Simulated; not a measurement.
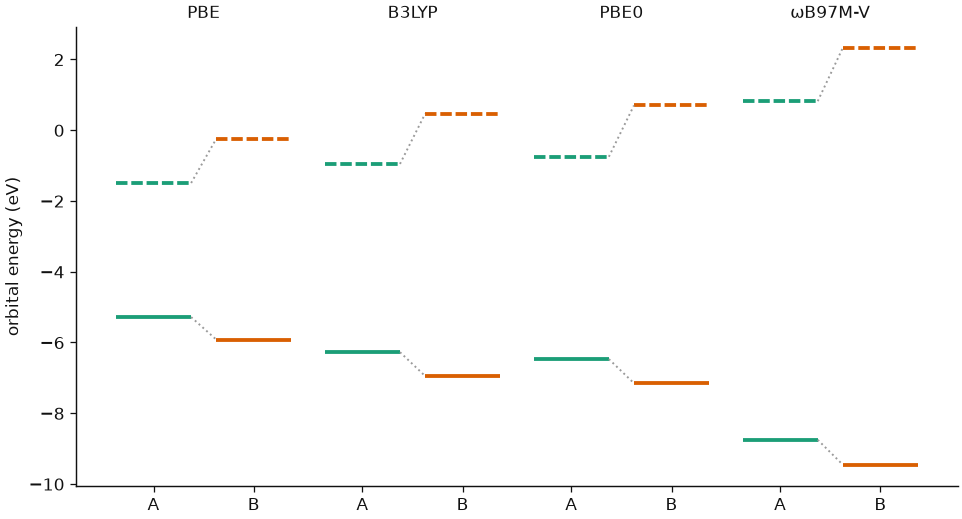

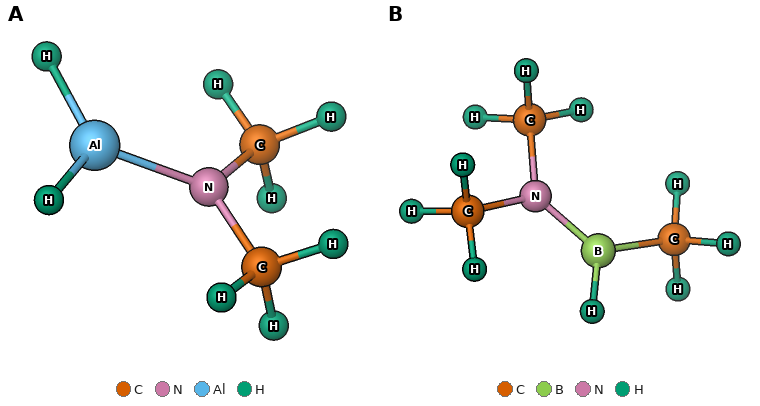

One change: A, C₂H₈AlN (SMILES C[N](C)[AlH2]), becomes B, C₃H₁₀BN (SMILES CBN(C)C). AlH₂ on N is replaced by CH₄B (bound through B). HOMO (solid) and LUMO (dashed) computed in def2-TZVPP at PBE0-D4/def2-TZVP geometries, both minima by their frequencies, gas phase. Empty levels above zero depend strongly on the basis.

**What does the change do to HOMO and LUMO?**

PBE: the HOMO falls by 0.63 eV, the LUMO rises by 1.25 eV, and the separation goes from 3.79 to 5.67 eV. B3LYP: the HOMO falls by 0.67 eV, the LUMO rises by 1.41 eV, and the separation goes from 5.32 to 7.41 eV. PBE0: the HOMO falls by 0.68 eV, the LUMO rises by 1.45 eV, and the separation goes from 5.72 to 7.85 eV. ωB97M-V: the HOMO falls by 0.70 eV, the LUMO rises by 1.51 eV, and the separation goes from 9.57 to 11.78 eV.

**Do the functionals agree on the effect?**

They agree on the direction for both levels; the HOMO shift lies between −0.70 and −0.63 eV and the LUMO shift between 1.25 and 1.51 eV, while the separations themselves differ by up to 6.1 eV between functionals.

Caveats: one conformer of each flexible molecule.
